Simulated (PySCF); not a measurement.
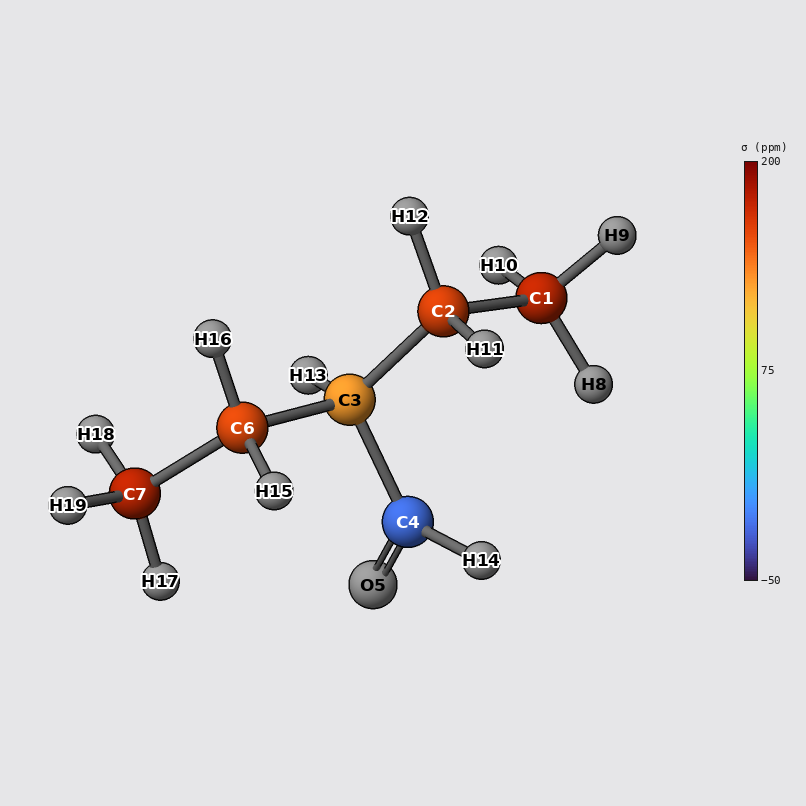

Atoms are coloured by their isotropic NMR shieldings (C only, the others grey). Geometry: a frame of a GFN2-xTB molecular-dynamics simulation, not a minimum. Method: GIAO PBE0/pcSseg-1 NMR shielding, non-relativistic, gas phase (PySCF 2.14.0).

### Which C atom is the most shielded (lowest chemical shift)?

C7 (172.2 ppm).

### Which C atom is the least shielded (highest chemical shift)?

C4 (−14.4 ppm).

### How wide is the range of C shifts?

186.6 ppm.

Give the isotropic NMR shieldings of the C atoms atom by atom.

```tsv
atom	σ (ppm)
C1	171.5
C2	157.6
C3	126.1
C4	−14.4
C6	154.1
C7	172.2
```

Time and hardware: the PBE0/pcSseg-1 NMR shielding run behind this (19 atoms in its input) took 69 s of wall time on one thread (processor not recorded).
